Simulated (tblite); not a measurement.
## C4H8O3: molecular dynamics (part 2 of 2)

Continued. System: C4H8O3, SMILES COC(C=O)OC. Method: GFN2-xTB Langevin dynamics, gas phase (tblite 0.8.0). 

Geometry of the input (Å):
```
C  -1.9481  -0.5099  0.0104
O  -0.6694  -0.3914  0.5889
C  0.2132  0.4774  -0.1063
C  -0.1608  1.8930  0.3150
O  -1.0565  2.5198  -0.1723
O  1.5167  0.2383  0.2806
C  2.0058  -1.0395  -0.0854
H  -2.4959  -1.2029  0.6452
H  -2.4696  0.4517  -0.0185
H  -1.8824  -0.9116  -1.0077
H  0.0727  0.3372  -1.1997
H  0.4214  2.2454  1.1819
H  3.0330  -1.0781  0.2684
H  1.9828  -1.1660  -1.1739
H  1.4194  -1.8315  0.3859
```

Trajectory as extended XYZ, continued:
```
15
Properties=species:S:1:pos:R:3:forces:R:3 step=2925 time_fs=4387.5 energy=-673.23325 temperature=1191.0
C    -0.7423   -1.0394   -5.3864    4.9780   0.9870   5.3910
O    -1.5745   -0.4944   -4.4020   -1.7250   1.0510   0.6010
C    -1.3437   -0.7604   -3.0209    1.9290   0.2020  -1.5810
C    -1.6633    0.5528   -2.2990   -2.0730  -0.3790  -0.1320
O    -0.9473    1.1574   -1.5729    0.3680   0.1770   0.0160
O    -2.0536   -1.8791   -2.6299   -0.2070   0.3660  -0.3780
C    -3.4132   -1.9907   -3.0527   -1.3850   1.3990   0.7430
H    -0.2667   -1.9064   -4.8893   -1.0970  -0.9840  -1.6200
H    -1.1787   -0.8152   -6.2592   -1.1740  -0.3880  -2.9060
H     0.2721   -0.4020   -5.2602   -1.3500  -0.2430  -1.0170
H    -0.2005   -0.9761   -2.9595   -1.4730   0.0470   0.6040
H    -2.7799    0.8704   -2.4800    1.4360  -0.2810   0.1140
H    -3.4959   -3.0580   -3.0442   -0.7820  -0.4950   0.2650
H    -3.8071   -1.6218   -4.0537    1.4410  -0.1580   0.8200
H    -4.1157   -1.4195   -2.2993    1.1130  -1.3010  -0.9190
15
Properties=species:S:1:pos:R:3:forces:R:3 step=3150 time_fs=4725.0 energy=-672.93835 temperature=1007.0
C    -1.1090   -0.9609   -4.0094    2.1190  -0.1610  -3.0090
O    -2.2313   -0.6357   -3.3566   -0.3590   0.9280   1.8350
C    -2.2768   -1.1091   -1.9684    0.8560   0.8480  -0.4960
C    -2.2775    0.1309   -1.0991   -3.7530   0.5530  -4.7800
O    -1.4604    0.4900   -0.3951    4.5430   1.1650   4.3620
O    -3.4296   -1.7597   -2.0096    0.5990  -4.1510   1.2220
C    -4.6755   -1.2468   -1.7420    0.2720   1.5650  -1.4200
H    -0.8268   -0.2130   -4.7757    0.0370   1.0330   0.8260
H    -0.2710   -1.0686   -3.3044   -0.0160  -0.4950  -0.6790
H    -1.2608   -1.7435   -4.8070    0.0920  -0.8060   1.5170
H    -1.3651   -1.7648   -1.6525   -1.3810   0.6360  -0.7750
H    -3.0044    0.9351   -1.4855   -0.1490  -0.9050   0.2480
H    -5.1616   -1.7694   -2.5428   -1.6440  -0.3050   0.4160
H    -4.6367   -0.2017   -2.0341   -0.6250   0.5240   0.0830
H    -4.9524   -1.3294   -0.7180   -0.5930  -0.4290   0.6500
15
Properties=species:S:1:pos:R:3:forces:R:3 step=3375 time_fs=5062.5 energy=-672.78932 temperature=1280.6
C    -1.9249   -1.5896   -2.4369    3.0170   1.6210   0.2210
O    -3.0937   -1.0871   -1.8925   -0.0660   1.0270  -1.9300
C    -3.4325   -1.6742   -0.7622   -2.1240  -3.8040   0.4410
C    -2.4754   -1.5003    0.3626   -1.8730   3.6780   1.2540
O    -2.1639   -2.3743    1.0653    1.6070  -2.5230   1.6320
O    -4.7732   -1.5131   -0.3605   -0.2720  -1.1070  -0.5210
C    -5.5370   -0.3999   -0.0785   -1.0680   1.8150   2.5480
H    -1.6544   -0.7240   -3.1604    0.0500  -1.8820   0.7670
H    -1.0476   -1.7330   -1.6491   -1.3350   1.0490  -0.7930
H    -1.8683   -2.5986   -2.8223   -1.0980  -0.1050  -0.7690
H    -3.5516   -2.9116   -0.9123    0.7750   2.0460   0.1540
H    -2.4632   -0.4012    0.8303    0.3760  -1.0610  -1.1450
H    -6.0367   -0.6367    0.9750    0.9600   0.5500  -1.6120
H    -6.4320   -0.0714   -0.6864    1.1520  -1.0840  -0.3350
H    -4.9319    0.5163    0.0367   -0.1020  -0.2190   0.0900
15
Properties=species:S:1:pos:R:3:forces:R:3 step=3600 time_fs=5400.0 energy=-673.15993 temperature=1103.1
C    -3.8839   -1.3650   -1.2900    1.0980   2.0160   0.7760
O    -3.2669   -1.1632   -0.0081   -2.4820  -1.7260   1.8760
C    -4.1140   -1.7160    1.0015   -1.1790   2.2590   1.7770
C    -3.4869   -1.6150    2.4445    1.2330   3.7670  -3.0660
O    -3.0766   -2.5261    3.0235    0.4590  -3.1250   2.0410
O    -5.4722   -0.9714    1.1877    2.8310  -1.8710  -1.1040
C    -5.2741    0.3468    1.4560   -5.3390   2.0780   1.7520
H    -4.3745   -0.4028   -1.4992    0.1590  -0.4030  -0.6210
H    -3.0286   -1.6211   -1.8500    0.9300   0.3740  -1.4690
H    -4.5375   -2.1646   -1.4310   -1.3230  -1.2250   0.5940
H    -4.4406   -2.7398    0.9152    0.0380  -0.3760  -0.7110
H    -3.0902   -0.5616    2.7356   -1.1430  -0.7830  -0.3470
H    -5.6499    0.5950    2.5837    1.2430  -0.4490  -2.0090
H    -6.0570    0.9692    0.8306    0.7560  -1.0810   0.7480
H    -4.4199    0.8325    1.1889    2.7210   0.5440  -0.2360
15
Properties=species:S:1:pos:R:3:forces:R:3 step=3825 time_fs=5737.5 energy=-673.31001 temperature=983.0
C    -4.8107   -2.1404    0.9149   -3.5490  -0.5410  -3.6460
O    -4.8573   -0.8653    1.3760   -0.3880   1.6480   2.0280
C    -4.7246   -0.7253    2.8654   -2.9320   0.5960  -2.2380
C    -3.3857   -1.1969    3.2283    0.6760   0.1040   1.2710
O    -3.0812   -2.3374    3.4201   -0.0240  -0.6130  -0.3060
O    -5.0794    0.6236    3.2081    0.1100  -1.7870  -0.0080
C    -4.7284    1.7282    2.3510    0.5570  -1.3110   0.5810
H    -5.7585   -2.8325    0.7692    0.5210   1.4140   1.5820
H    -4.7064   -1.9913   -0.1667    1.2030  -0.0500  -0.0440
H    -4.1177   -2.6753    1.4000    2.6980  -2.2240   1.1450
H    -5.5468   -1.4520    3.2215    0.9240   1.0810   0.2490
H    -2.6761   -0.4121    3.4675    0.4630   0.6540  -0.1820
H    -3.5688    1.7923    2.4267   -1.9190   0.8560  -0.1740
H    -5.4440    2.4700    2.7900    1.4560  -0.0090  -0.5120
H    -5.0241    1.4949    1.3172    0.2040   0.1810   0.2540
15
Properties=species:S:1:pos:R:3:forces:R:3 step=4050 time_fs=6075.0 energy=-672.87553 temperature=634.5
C    -5.7897   -1.3846    2.8761   -2.2150  -2.0100  -3.0770
O    -4.4896   -1.3501    2.5001    2.1500   1.9140   0.8860
C    -3.8226   -0.8235    3.6686   -1.1470  -2.3260   2.4120
C    -2.4043   -1.6125    3.6459   -3.9020   1.0720   4.8320
O    -2.1433   -2.2058    4.6627    0.9310   0.0430  -1.6630
O    -3.8980    0.5503    3.9252    0.5660  -0.8310  -1.2160
C    -3.1277    1.1433    2.8837    2.4950  -1.5080   0.5110
H    -6.3395   -1.6374    1.9172    0.2140  -0.2410   0.8070
H    -5.8912   -2.1801    3.5915   -0.7120  -0.4250   0.5160
H    -6.2407   -0.4904    3.1667   -0.2670   1.6400   0.9270
H    -4.4934   -1.3166    4.5313    1.7800   0.9770  -0.7890
H    -2.1070   -1.4218    2.7098    2.3920  -0.4200  -3.0280
H    -1.9952    1.2927    3.2398   -2.2290   0.2820  -0.5510
H    -3.5905    1.9667    2.4126   -0.2630   1.0720   0.1130
H    -3.0716    0.3214    2.1573    0.2060   0.7620  -0.6800
15
Properties=species:S:1:pos:R:3:forces:R:3 step=4275 time_fs=6412.5 energy=-673.21632 temperature=927.5
C    -5.5076   -0.4813    2.9693   -1.7420  -1.4870  -3.4580
O    -4.4666   -1.0133    3.6990    0.9940  -0.1150   0.3510
C    -3.7283   -0.1182    4.3896    2.6090   4.1400   1.2350
C    -2.3063   -0.5863    4.9477    0.0690  -2.5510  -0.6880
O    -1.1579   -0.2063    4.9813   -2.2010   0.7810  -0.3080
O    -3.5729    1.1743    3.6709   -0.2590  -1.4000   0.8260
C    -2.6804    1.2688    2.6225    0.4280   2.0940  -2.5520
H    -5.9698   -1.4329    2.6204   -0.1590   0.1000   0.0790
H    -6.3437    0.0073    3.4525    0.5120   0.6910   0.5990
H    -5.3229   -0.0073    1.8930    0.4330  -0.1530   2.3560
H    -4.1967    0.3098    5.3651    0.0570  -0.7830  -0.9900
H    -2.4723   -1.6747    5.2690   -0.1770   0.6980   0.0910
H    -1.6045    1.4682    2.8400   -0.7520   0.0390   0.5980
H    -3.0726    2.1924    1.9765    0.7480  -1.3710   1.3860
H    -2.6269    0.5006    1.8449   -0.5590  -0.6830   0.4740
15
Properties=species:S:1:pos:R:3:forces:R:3 step=4500 time_fs=6750.0 energy=-673.40846 temperature=1134.0
C    -4.4019   -1.7532    3.5297   -0.3950   2.8020  -1.5770
O    -3.5675   -1.0451    4.4356    1.1100   0.4140  -1.0740
C    -3.1445    0.2032    3.9319    1.7180  -0.2290  -0.2260
C    -2.2239    0.8054    5.0078    0.8940   1.8190  -1.9070
O    -1.5920    1.8401    4.8573   -1.0090  -1.5320   0.3600
O    -2.6597    0.2163    2.5874    0.8310  -0.6640  -1.0840
C    -1.2502    0.1616    2.1385   -0.6210   1.5150   2.3160
H    -4.2298   -1.5187    2.4192    0.1810   0.4040   1.2490
H    -4.1398   -2.7529    3.5335   -0.3400  -2.0070   0.9200
H    -5.3851   -1.3191    3.7586   -0.3350  -1.2620  -0.1780
H    -3.9248    0.9029    3.7458   -1.5090   0.5920   0.4260
H    -2.1335    0.1684    5.8493    0.0580  -0.5970   1.1460
H    -0.7341    0.7369    2.9087    0.2210   1.4430  -0.3560
H    -1.0844    0.5627    1.1293   -0.6690  -0.2810   0.6340
H    -0.6996   -0.6993    2.3682   -0.1350  -2.4160  -0.6500
15
Properties=species:S:1:pos:R:3:forces:R:3 step=4725 time_fs=7087.5 energy=-673.39392 temperature=1226.6
C    -2.4683   -1.5937    3.9204    1.0160  -1.9920  -1.5130
O    -2.2055   -0.3052    3.4824   -0.9130   1.9110  -0.7430
C    -2.7935    0.3304    2.2950    2.9240  -0.8260   0.2750
C    -2.7904    1.8403    2.7014   -0.8040  -1.4270  -0.2130
O    -3.8491    2.2995    2.9807   -0.5910   1.1050   0.3290
O    -1.9065    0.1527    1.1150   -1.6540  -0.1060   2.3250
C    -0.5948    0.0240    1.5721    0.5110   2.0690  -4.7440
H    -1.4810   -1.7978    4.4558   -1.3140  -0.4170  -0.4990
H    -3.3122   -1.7648    4.6084    0.1480   0.5120  -0.3620
H    -2.5963   -2.3299    2.9774    0.3260   1.2040   1.9330
H    -3.6899   -0.2101    2.0423   -0.7310   0.6290  -0.0860
H    -1.8488    2.4219    2.7844   -0.1570  -0.6280  -0.2220
H    -0.1665   -0.6584    0.8737    0.7850  -0.4730  -0.7270
H    -0.4698   -0.3389    2.4749    0.2820  -1.7170   4.3760
H    -0.0806    0.9878    1.5091    0.1720   0.1570  -0.1280
15
Properties=species:S:1:pos:R:3:forces:R:3 step=4950 time_fs=7425.0 energy=-673.48348 temperature=849.4
C    -1.5452   -1.3965    2.6922   -0.2850  -0.0100   2.2100
O    -2.3171   -0.2769    2.3834   -0.0060   0.6540  -0.3540
C    -2.5323    0.0388    1.0781    0.3500   0.0600  -1.8020
C    -2.5429    1.5085    0.8436   -0.6810   1.0190  -2.1740
O    -2.6663    2.4388    1.5551    0.1200   0.8270   1.7890
O    -1.6485   -0.5157    0.0978   -1.3130  -0.1590   0.7970
C    -0.3154   -0.3103    0.3184    2.1530   0.7110  -1.7330
H    -0.4573   -1.2466    2.8024   -0.2380  -0.0120  -1.0700
H    -1.8304   -1.3850    3.7569   -0.0580  -1.1920   0.1000
H    -1.8846   -2.2765    2.1495    0.4060  -0.0700   0.0860
H    -3.5354   -0.2236    0.6402    0.1470  -0.4580   0.5880
H    -2.6067    1.7409   -0.2685    0.3420  -0.6230   0.2130
H     0.2192   -1.2243    0.3471    0.3600  -1.3500   0.1350
H     0.1001    0.2951    1.0624   -0.6440   0.7890   2.4220
H     0.1958    0.2631   -0.4738   -0.6530  -0.1860  -1.2070
15
Properties=species:S:1:pos:R:3:forces:R:3 step=5175 time_fs=7762.5 energy=-673.51925 temperature=1120.9
C    -3.3421   -0.5674    2.2036    1.9580   0.9120   1.0710
O    -2.8788   -0.1512    0.9077   -0.6580  -1.6180   0.1670
C    -2.1053    0.9095    0.6149    4.3710  -0.6550  -0.5250
C    -0.7530    1.0482    1.5302   -0.2530  -1.1340  -0.1490
O     0.1140    1.8822    1.5699   -1.4980  -0.7150  -0.3160
O    -1.5597    0.8215   -0.7752   -1.5290   1.0630   1.1280
C    -0.9292   -0.2933   -1.3324    0.7930  -0.3650  -0.3450
H    -3.3753    0.2509    3.0191    0.0740  -1.0000  -1.4060
H    -4.2853   -0.9748    2.0132   -1.6160  -0.2380  -0.1510
H    -2.7441   -1.4346    2.5996   -0.0090   0.8540  -0.2850
H    -2.6134    1.8100    0.7022   -0.9810   1.9950  -0.4080
H    -0.6653    0.0581    2.1011    0.1570   0.7850  -0.2000
H    -0.9674   -0.2307   -2.4754   -0.2360   0.1660   1.6000
H    -1.3301   -1.2394   -0.9995   -0.6060  -0.2950  -0.0370
H     0.1330   -0.3357   -1.0358    0.0330   0.2460  -0.1450
15
Properties=species:S:1:pos:R:3:forces:R:3 step=5400 time_fs=8100.0 energy=-672.37277 temperature=1056.0
C    -3.2899    0.7491    2.1111   -3.8590   2.6540  -1.3560
O    -1.9790    0.6459    1.9492    2.5160   0.3430   2.7830
C    -1.3367    0.4918    0.7717   -1.9880   0.7380  -1.0560
C    -0.4428    1.7958    0.6411   -1.1980   1.5550   2.4970
O    -0.9663    2.9112    0.5552    1.5640  -2.6250  -0.4820
O    -0.6354   -0.6792    0.8269    2.1240   2.1110  -3.8260
C     0.1840   -0.3810   -0.4783   -0.6030  -4.1020   0.5550
H    -3.8350   -0.1781    1.7840    0.0970   0.8280   0.4580
H    -3.5570    1.1503    3.1200    0.4990  -1.1100  -0.4170
H    -3.7230    1.7235    1.4724    0.6440  -2.1330   0.6670
H    -2.1717    0.4274   -0.0364    1.0530   0.3320   0.3150
H     0.5867    1.6397    1.2141   -1.4070   0.4150  -1.2240
H    -0.3157    0.2204   -1.2901    0.1010  -0.7890   1.1580
H     0.2192   -1.5292   -0.7831    0.6920   2.3630  -0.0330
H     1.1387    0.0836   -0.2222   -0.2370  -0.5790  -0.0390
```

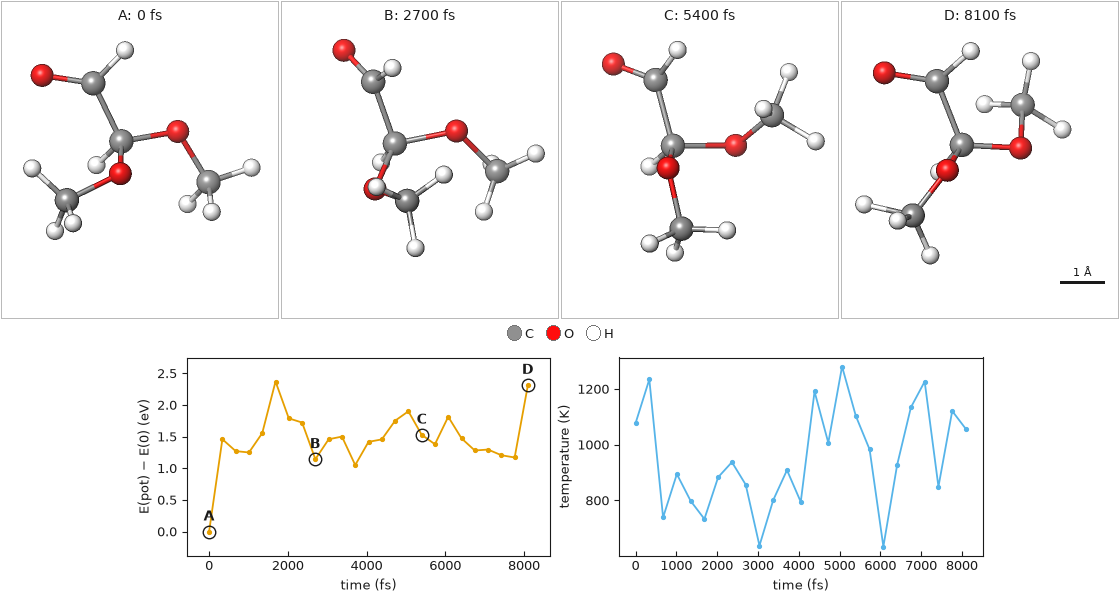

*Frames of the molecular dynamics (ball-and-stick, seen at a tilt) above the curves, on which the letters mark them.*

The trajectory kept here has 25 frames over 8100 fs. The temperature starts at 1077 K, ranges from 634 to 1281 K and averages 1024 K over the second half. The potential energy ends 2.317 eV above its first value. After an unweighted best fit of the last frame on the first, the root-mean-square displacement is 1.22 Å, and H15 has moved furthest (2.41 Å).

Summary:

- outcome: finished
- mean temperature over the second half: 1024 K
- trajectory: 25 frames kept, 8100 fs
- hardware: 1 CPU thread, shared host
- wall time: 29 s
- peak memory: 0.42 GiB

Hardware: one thread of AMD EPYC 7B13. The machine was shared with other jobs.
